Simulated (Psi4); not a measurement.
**r2SCAN/def2-SVP (ints tolerance 1e-12, sweep point 6) run of CH5O+ (SMILES C[OH2+])**

What is the vertical singlet–triplet gap of CH5O+ at r2SCAN/def2-SVP (ints tolerance 1e-12, sweep point 6)? 

The results are computed with Psi4 1.11.

4 further runs of the same task are left out: 4 set aside as unsound or not needed.

**1. The structure to begin with**

CH5O+: 7 atoms, total charge +1, spin state singlet. SMILES: `C[OH2+]`. The shape is that of a PBE0-D4/def2-TZVP optimisation.

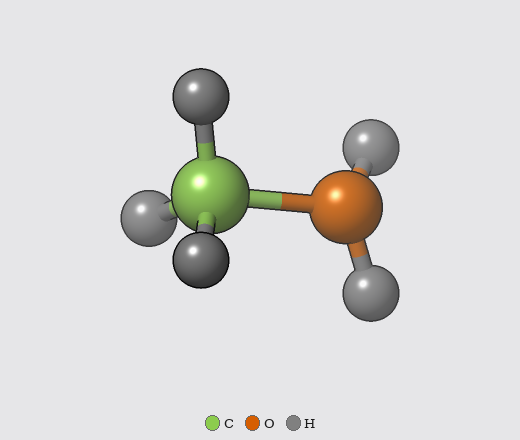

The structure, seen from a chosen angle (carbon green, oxygen orange, hydrogen grey).

**2. The energy at r2SCAN/def2-SVP (ints tolerance 1e-12, sweep point 6)**

Input file run.py:

```python
import psi4

psi4.set_memory('1600 MB')
psi4.set_num_threads(1)
psi4.core.set_output_file('ch5o.out', False)

molecule = psi4.geometry("""
1 1
C     -0.58619304    -0.83828251    -0.62946777
O      0.58449229     0.96130368     1.21547184
H     -0.02532233    -2.70174144     0.02192082
H     -2.60914486    -0.55293386    -0.43463701
H      0.11319459    -0.39703146    -2.50993424
H      0.11130487     2.72196151     0.96413827
H      2.41166848     0.80672408     1.37250808
units bohr
symmetry c1
""")

psi4.set_options({
    'basis': 'def2-SVP',
    'puream': True,
    'scf_type': 'direct',
    'dft_radial_points': 99,
    'dft_spherical_points': 590,
    'ints_tolerance': 1e-12,
    'maxiter': 60,
})

e_tot = psi4.energy('r2scan')
print(f'r2scan energy: {e_tot:.10f} Eh')
```

On the command line:

```sh
$ python run.py
```

ch5o.out:

```text
[...]
  Running in c1 symmetry.
[...]
  Nuclear repulsion =   46.000043810467659
[...]
  Multiplicity = 1
[...]
  Nalpha       = 9
  Nbeta        = 9
[...]
    Number of basis functions: 53
[...]
   @DF-RKS iter   1:  -115.76250861197968    5.91520e-02   8.79444e-03 ADIIS/DIIS
[...]
   @RKS iter   9:  -115.86397413341565   -1.21352e-08   2.16756e-07 DIIS
[...]
    Orbital Energies [Eh]
    ---------------------
    Doubly Occupied:
       1A    -19.350638     2A    -10.355148     3A     -1.350883
       4A     -0.942279     5A     -0.866199     6A     -0.751021
       7A     -0.693336     8A     -0.623541     9A     -0.587453
[...]
  @RKS Final Energy:  -115.86397413341565
   => Energetics <=
    Nuclear Repulsion Energy =             46.0000438104676590
    One-Electron Energy =                -242.5953633688866375
    Two-Electron Energy =                  96.2355129003104253
    DFT Exchange-Correlation Energy =     -15.5041674753071153
    Empirical Dispersion Energy =           0.0000000000000000
    VV10 Nonlocal Energy =                  0.0000000000000000
    Total Energy =                       -115.8639741334156525
[...]
 Multipole Moments:
 ------------------------------------------------------------------------------------
     Multipole            Electronic (a.u.)      Nuclear  (a.u.)        Total (a.u.)
 ------------------------------------------------------------------------------------
 L = 1.  Multiply by 2.5417464519 to convert [e a0] to [Debye]
 Dipole X            :          0.6702465           -0.1717733            0.4984732
 Dipole Y            :          1.0263802           -0.4488828            0.5774975
 Dipole Z            :          1.0376018           -1.1367621           -0.0991603
 Magnitude           :                                                    0.7692930
[...]
```

The script printed:

```text
r2scan energy: -115.8639741334 Eh
```

Wall time 26 s (1 thread of AMD EPYC 7R43 (Zen 3), shared host); peak memory 0.94 GiB.

**3. The triplet, same level**

run.py: that of step 2 with these lines changed.

```diff
@@ -4,6 +4,6 @@
 psi4.set_num_threads(1)
-psi4.core.set_output_file('ch5o.out', False)
+psi4.core.set_output_file('output.dat', False)
 
-molecule = psi4.geometry("""
-1 1
+geom = psi4.geometry("""
+1 3
 C     -0.58619304    -0.83828251    -0.62946777
@@ -20,3 +20,3 @@
 psi4.set_options({
-    'basis': 'def2-SVP',
+    'reference': 'uks',
     'puream': True,
@@ -26,6 +26,6 @@
     'ints_tolerance': 1e-12,
-    'maxiter': 60,
+    'maxiter': 150,
 })
 
-e_tot = psi4.energy('r2scan')
-print(f'r2scan energy: {e_tot:.10f} Eh')
+e = psi4.energy("r2scan/def2-SVP")
+print(f'total energy {e:.8f} hartree = {e * 27.211386:.5f} eV')
```

On the command line:

```sh
$ python run.py
```

output.dat:

```text
[...]
  Running in c1 symmetry.
[...]
  Nuclear repulsion =   46.000043810467659
[...]
  Multiplicity = 3
[...]
  Nalpha       = 10
  Nbeta        = 8
[...]
    Number of basis functions: 53
[...]
   @DF-UKS iter   1:  -115.36192213279470    4.59738e-01   1.02072e-02 ADIIS/DIIS
[...]
   @UKS iter  12:  -115.54035418916754   -9.90097e-09   5.84578e-07 DIIS
[...]
   @S^2 Observed:                2.004853208E+00
[...]
    Orbital Energies [Eh]
    ---------------------
    Alpha Occupied:
       1A    -19.420670     2A    -10.398950     3A     -1.414563
       4A     -1.008491     5A     -0.913417     6A     -0.832048
       7A     -0.778885     8A     -0.689998     9A     -0.671642
      10A     -0.307696
    Alpha Virtual:
      11A     -0.215638    12A     -0.200038    13A     -0.141313
      14A     -0.109172    15A     -0.095500    16A      0.144364
      17A      0.148435    18A      0.164288    19A      0.277079
      20A      0.312803    21A      0.371566    22A      0.399654
      23A      0.416889    24A      0.428507    25A      0.532000
[...]
  @UKS Final Energy:  -115.54035418916754
   => Energetics <=
    Nuclear Repulsion Energy =             46.0000438104676590
    One-Electron Energy =                -241.4770542592523839
    Two-Electron Energy =                  95.3299770445514980
    DFT Exchange-Correlation Energy =     -15.3933207849343336
    Empirical Dispersion Energy =           0.0000000000000000
    VV10 Nonlocal Energy =                  0.0000000000000000
    Total Energy =                       -115.5403541891675445
[...]
 Multipole Moments:
 ------------------------------------------------------------------------------------
     Multipole            Electronic (a.u.)      Nuclear  (a.u.)        Total (a.u.)
 ------------------------------------------------------------------------------------
 L = 1.  Multiply by 2.5417464519 to convert [e a0] to [Debye]
 Dipole X            :          0.1746148           -0.1717733            0.0028415
 Dipole Y            :          0.3511070           -0.4488828           -0.0977758
 Dipole Z            :          0.6595393           -1.1367621           -0.4772229
 Magnitude           :                                                    0.4871446
[...]
```

On the terminal:

```text
total energy -115.54035419 hartree = -3144.01318 eV
```

Wall time 53 s (1 thread of AMD EPYC 7R43 (Zen 3), shared host); peak memory 0.94 GiB.

**4. Results**

At r2SCAN/def2-SVP (ints tolerance 1e-12, sweep point 6):

```
                                        quantity          value
                           singlet: total energy  -115.86397 Eh
                            singlet: HOMO energy      -15.99 eV
                            singlet: LUMO energy       -6.32 eV
                          singlet: HOMO–LUMO gap        9.67 eV
                           triplet: total energy  -115.54035 Eh
     triplet: HOMO energy (highest over α and β)       -8.37 eV
                                   triplet: ⟨S²⟩          2.005
vertical energy of the triplet above the singlet       8.806 eV
```

What this shows: At this shape the triplet lies 8.81 eV (850 kJ/mol) above the singlet.
